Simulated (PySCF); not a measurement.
C3H15NO2Si3

Input file:

```
{"job": {"kind": "nmr", "xc": "PBE0", "basis": "pcSseg-1"}, "charge": 0, "multiplicity": 1}
C     -2.199985    -0.809988    -0.391920
C     -1.946335     0.097274     0.808796
Si    -0.123949     0.718469     0.888643
N      0.229024     1.816974    -0.392420
C     -0.605957     2.950417    -0.704506
Si     1.366205    -1.021402     0.674056
O      2.479231    -0.557834     1.791777
O      0.713365    -2.460022     1.144774
Si     2.330401    -1.705478    -1.316833
H     -1.961643    -0.290908    -1.318457
H     -3.243594    -1.120195    -0.437191
H     -1.581735    -1.704103    -0.337862
H     -2.223590    -0.435873     1.720277
H     -2.614396     0.958519     0.746938
H     -0.078539     1.543978     2.119358
H      0.753199     1.505258    -1.195010
H     -1.039186     3.326637     0.219028
H     -1.425950     2.693070    -1.385586
H     -0.016309     3.747116    -1.162582
H      3.209086    -1.114516     2.052419
H      0.248540    -2.560506     1.971442
H      1.464371    -2.562996    -2.132598
H      2.656793    -0.553121    -2.173856
H      3.599217    -2.441005    -1.181131
```

Launched as:

```sh
OMP_NUM_THREADS=1 python probes_run.py task.json out
```

Geometry: GFN2-xTB.

Method: PySCF 2.14.0, PBE0/pcSseg-1, SCF density, gas phase, non-relativistic.

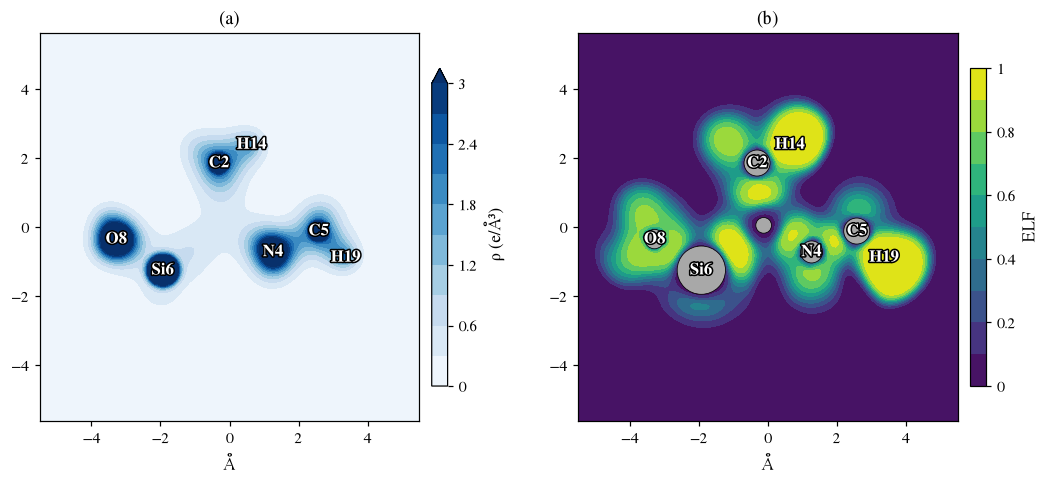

Figure 1. (a) electron density; (b) electron localisation function on the plane of atoms N4, C5 and H19. Grey discs cover the atomic cores in the ELF map.

Describe what can be read from this map.

The section cuts through C, N, Si, O and H sites.
C–N (1.44 Å): ρ is about 1.9 e/Å³ halfway; the ELF peaks at about 0.95 between the atoms, as expected for localised, covalent bonding.
Si–O (1.65 Å): the density is about 1.1 e/Å³ at the midpoint; the ELF peaks at about 0.85 between the atoms, as expected for a shared but strongly polarised pair.
The ELF also peaks beside O8, away from the bonds: lone-pair regions.

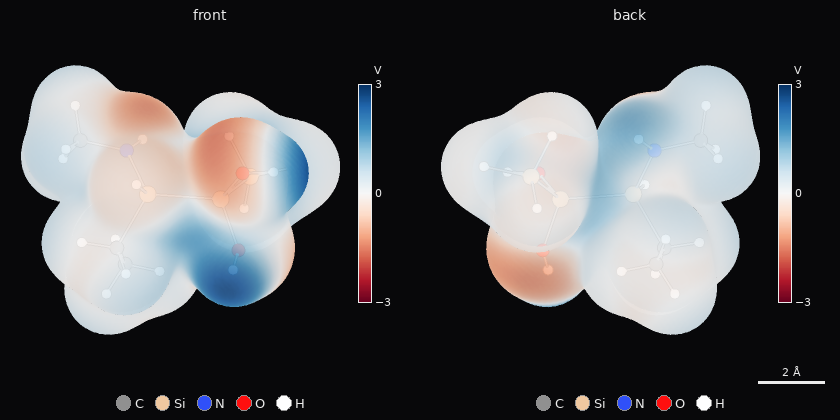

Figure 2. The electrostatic potential painted on the density surface at 0.002 e/bohr³, seen from the front and from behind; the colour scale runs from red (negative) to blue (positive).

Which sites attract a positive test charge, and which a negative one?

A positive charge is drawn to the negative regions and a negative charge to the positive ones. The most negative region (about −1.5 V) lies over O7, the most positive (about +2.5 V) over H20 and H21. O7 is a likely acceptor of a hydrogen bond.

What dipole moment does the calculation give?

Its dipole moment is 0.74 D.

Cost: the PBE0/pcSseg-1 NMR shielding run behind this (24 atoms in its input) took 2.4 min of wall time on one thread of Arm Neoverse N1, with a peak memory of 1.2 GiB. The host was shared with other jobs.
